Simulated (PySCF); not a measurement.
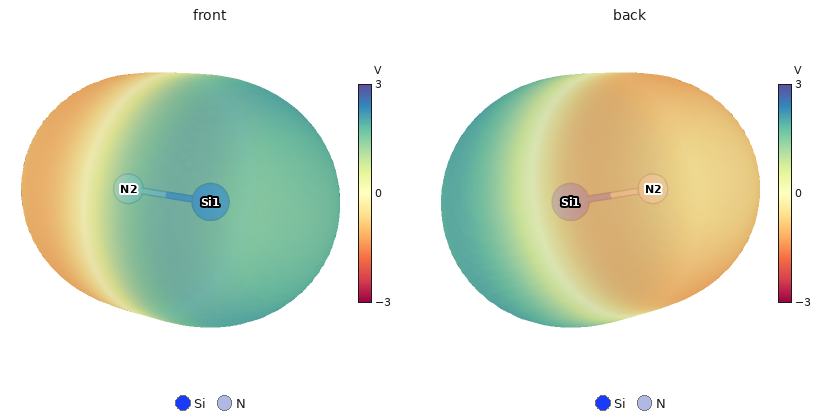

SiN (doublet). The molecular electrostatic potential painted on the density surface at 0.004 e/bohr³, seen from the front and from behind; red is negative and blue positive.

These are results of PBE0/def2-TZVPPD, non-relativistic Hamiltonian with scalar-relativistic core potentials where named, at a bond length of 1.565 Å in PySCF, not measurements.

```xyz
2

Si    0.0000    0.0000   -0.5220
N     0.0000    0.0000    1.0430
```

Where is the surface potential most negative and most positive?

Answer. The most negative region (about −1.1 V) lies over N2, the most positive (about +2.0 V) over Si1. N2 is a likely acceptor of a hydrogen bond.
